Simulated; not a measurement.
## Single-point calculation of CH$_{6}$AlClN$_{2}$

CH$_{6}$AlClN$_{2}$, set up with RKS B3LYP/def2-mTZVP.

The geometry comes from this level: PBE0-D4/def2-TZVP.

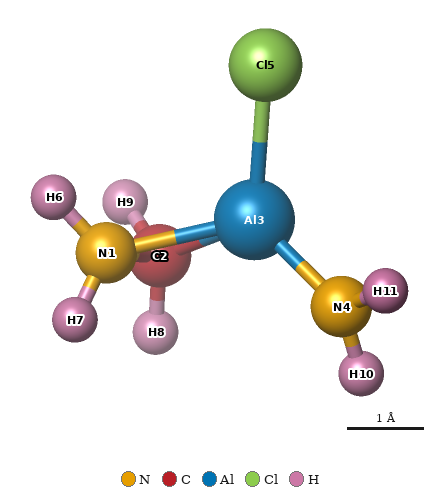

*The structure (ball-and-stick view, seen at a tilt; atoms are numbered from 1 in the order of the input). Sticks mark near contacts.*

Input file
```yaml
crystal:
  periodic: [true, true, true]
  atoms:
    - {symbol: N, position_ang: [-1.004760, 0.453639, 0.754164]}
    - {symbol: C, position_ang: [-1.207133, -0.400988, -0.505922]}
    - {symbol: Al, position_ang: [0.584040, 0.314071, -0.447757]}
    - {symbol: N, position_ang: [1.992371, -0.626385, 0.066303]}
    - {symbol: Cl, position_ang: [0.924839, 2.262439, -1.213765]}
    - {symbol: H, position_ang: [-1.574133, 1.289031, 0.765678]}
    - {symbol: H, position_ang: [-1.141225, -0.053246, 1.617869]}
    - {symbol: H, position_ang: [-1.433690, -1.427619, -0.226193]}
    - {symbol: H, position_ang: [-2.009472, -0.000856, -1.120087]}
    - {symbol: H, position_ang: [2.024198, -1.629641, 0.128687]}
    - {symbol: H, position_ang: [2.910363, -0.237345, 0.201520]}
basis:
  gaussian: {orbitals: def2-mTZVP}
hamiltonian: {xc: {name: B3LYP}}
accuracy: high
```

Hardware: 4 threads of Arm Neoverse V1, 23 GiB of memory available, shared host.

Launched with:
```bash
dft run in.yaml --threads 4 --pin off --events-out ev --progress --plain --max-ram 10444MiB
```

Log
```
Error: YAML parse error: error: line 2 column 3: crystal: missing field `lattice` (a structure is typed as `lattice` and `atoms`, a molecule's as `atoms` in Å alone, or read from a run's directory, `checkpoint`)
 --> <input>:2:3
  |
1 | crystal:
2 |   periodic: [true, true, true]
  |   ^ crystal: missing field `lattice` (a structure is typed as `lattice` and `atoms`, a molecule's as `atoms` in Å alone, or read from a run's directory, `checkpoint`)
3 |   atoms:
4 |     - {symbol: N, position_ang: [-1.004760, 0.453639, 0.754164]}
  |
```

What the run reported

```csv
quantity,value
outcome,refused by the program
```

This input holds a deliberate fault: periodic. The program refused the input: “YAML parse error: error: line 2 column 3: crystal: missing field `lattice` (a structure is typed as `lattice` and `atoms`, a molecule's as `atoms` in Å alone, or read from a run's directory, `checkpoint`) --> <input>:2:3 | 1 | crystal: 2 | periodic: [true, true, true] | ^ crystal: missing field `lattice` (a structure …”

Cost: the run behind this (11 atoms in its input) lasted 0.05 s of wall time on 4 threads of Arm Neoverse V1. The machine was shared, so the time is rough. The program was a development build.
